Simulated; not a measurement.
Np⁶⁶⁺ (Z = 93, 27 electrons) in the configuration [Ar] 3d9 (high spin). The calculation used the in-house radial solver at this level: scalar-relativistic Kohn-Sham, SCAN, spin-polarised, spherical densities, finite nucleus.

Wanted: the number of electrons inside radius r (solid) and the radial density 4πr²ρ (dashed).

The count levels off at 27 electrons. Half of them lie within 0.0986 bohr, 90 % within 0.190 bohr and 99 % within 0.272 bohr. The radial density has minima at 0.0173 and 0.0799 bohr, where the count stands at 1.9 and 11.1; these part the shells that the density resolves.

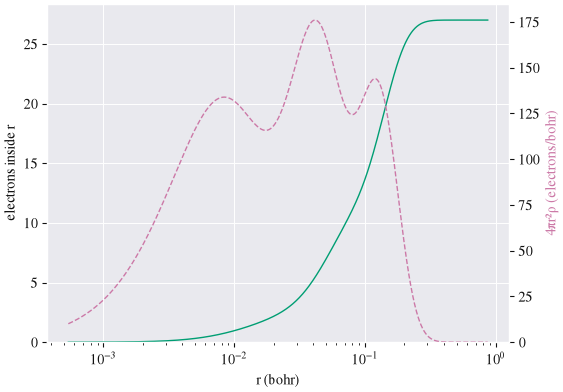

Time and hardware: the run behind this took 0.14 s on one thread (processor not recorded).
